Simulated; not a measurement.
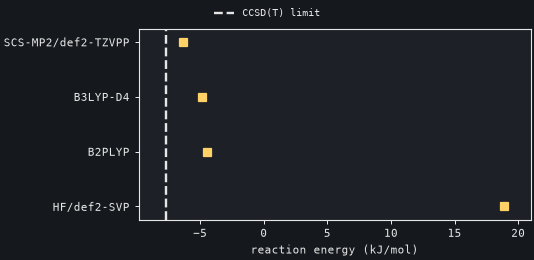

Electronic reaction energy of C₃H₇F (CCCF) + HI (I) → C₂H₄FI (FCCI) + CH₄ (C) (SMILES in brackets) at several levels (functionals in def2-TZVPP unless a basis is named), isolated molecules at PBE0-D4 triple-zeta geometries, minima by their frequencies, no zero-point or thermal terms. The line is frozen-core CCSD(T) at the basis limit (MP2 extrapolated from triple and quadruple zeta, plus CCSD(T) less MP2 in a smaller set). B2PLYP holds a correlation term that converges slowly with the basis, so part of the distance to the limit is basis error. No dispersion term is added to B2PLYP. The distance of SCS-MP2/def2-TZVPP and HF/def2-SVP to the limit includes basis error. Core potentials past Kr. The limit lies 5.8 kJ/mol from CCSD(T)/def2-TZVPP, so the line itself is uncertain by a part of that.

Question: What do zero-point energy and temperature add?

Answer: Zero-point change 3.5 kJ/mol; at 298.15 K and 1 bar the CCSD(T) limit plus thermal terms gives an enthalpy of reaction of −3.2 and a free energy of −3.3 kJ/mol (harmonic PBE0-D4 modes, ideal gas).

Question: What range do the values span, the line included?

Answer: From −7.7 kJ/mol (CCSD(T) limit) to 18.9 kJ/mol (HF/def2-SVP).

Known limits of this run: outer-core shells are correlated without core-valence functions, which makes the correlated values less sure; spin-orbit coupling is left out, and with I it can shift these values; one conformer of each flexible molecule.
